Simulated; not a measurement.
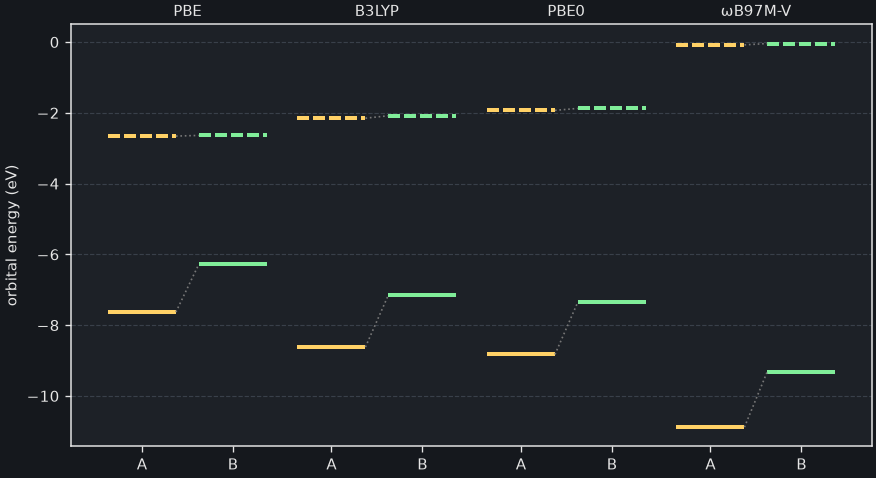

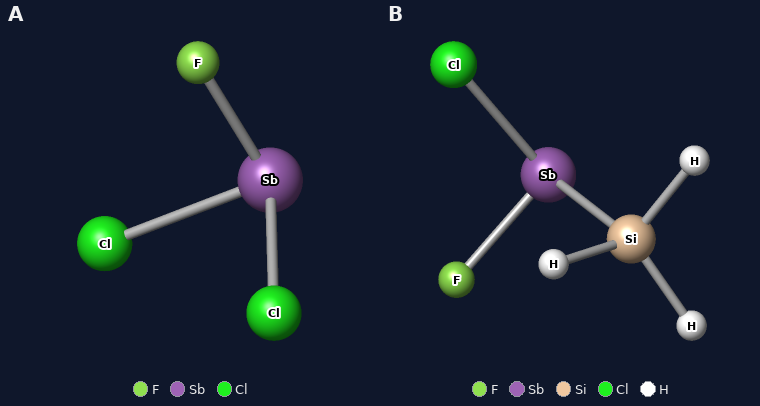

One change: A, SbCl₂F (SMILES [F][Sb]([Cl])[Cl]), becomes B, SiSbH₃ClF (SMILES [F][Sb]([SiH3])[Cl]). Cl on Sb is replaced by SiH₃. HOMO (solid) and LUMO (dashed) computed in def2-TZVPP at PBE0-D4/def2-TZVP geometries, both minima by their frequencies, gas phase.

**What does the change do to HOMO and LUMO?**

PBE: the HOMO rises by 1.34 eV, the LUMO rises by 0.02 eV, and the separation goes from 4.97 to 3.65 eV. B3LYP: the HOMO rises by 1.46 eV, the LUMO rises by 0.07 eV, and the separation goes from 6.47 to 5.08 eV. PBE0: the HOMO rises by 1.47 eV, the LUMO rises by 0.06 eV, and the separation goes from 6.90 to 5.48 eV. ωB97M-V: the HOMO rises by 1.56 eV, the LUMO rises by 0.04 eV, and the separation goes from 10.80 to 9.28 eV.

**Do the functionals agree on the effect?**

They agree on the direction for both levels; the HOMO shift lies between 1.34 and 1.56 eV and the LUMO shift between 0.02 and 0.07 eV, while the separations themselves differ by up to 5.8 eV between functionals.

Known limits of this run: core potentials past krypton; spin-orbit coupling is left out, and with Sb it can shift these values.
